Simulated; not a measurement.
# C vacancy in SiC: how the atoms around it move

A C vacancy in SiC, a crystal with space group F4̄3m: neutral, in a supercell of 31 atoms. The atoms were relaxed with r²SCAN.

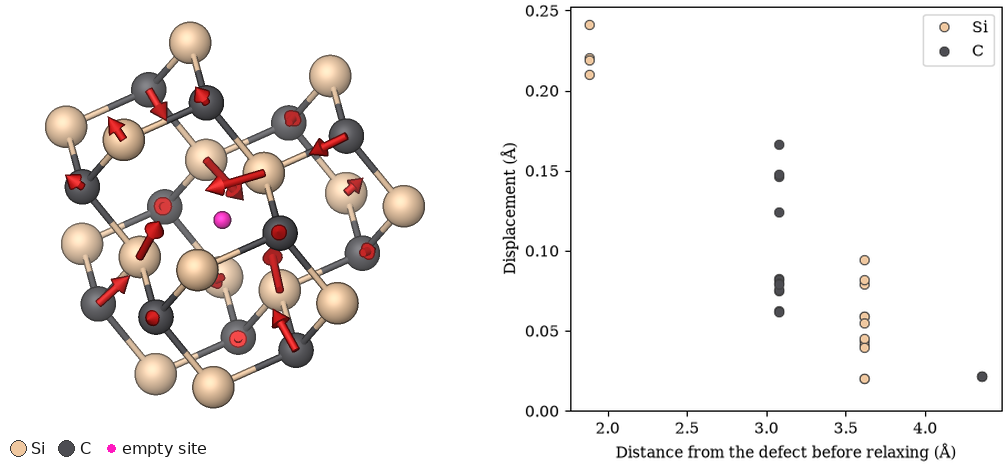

Left: the surroundings of the defect before relaxing, with arrows 6 times as long as the displacements. Right: how far each atom moves.

The nearest neighbours of the empty site are four Si. Their distance from it shrinks from 1.89 to 1.85 Å on average. Most of their motion is sideways: the closest two of them approach each other from 3.08 to 2.75 Å. The largest displacement is 0.24 Å; beyond 3.8 Å, half the shortest distance between a defect and its periodic image, no atom moves by more than 0.03 Å.

Run time: 8.7 s on 8 threads of Intel Xeon 6975P-C (Granite Rapids), shared host (relaxation of atoms, r2SCAN, Si16C15, 31 atoms, k-mesh 1×1×1, cutoff 500 eV).
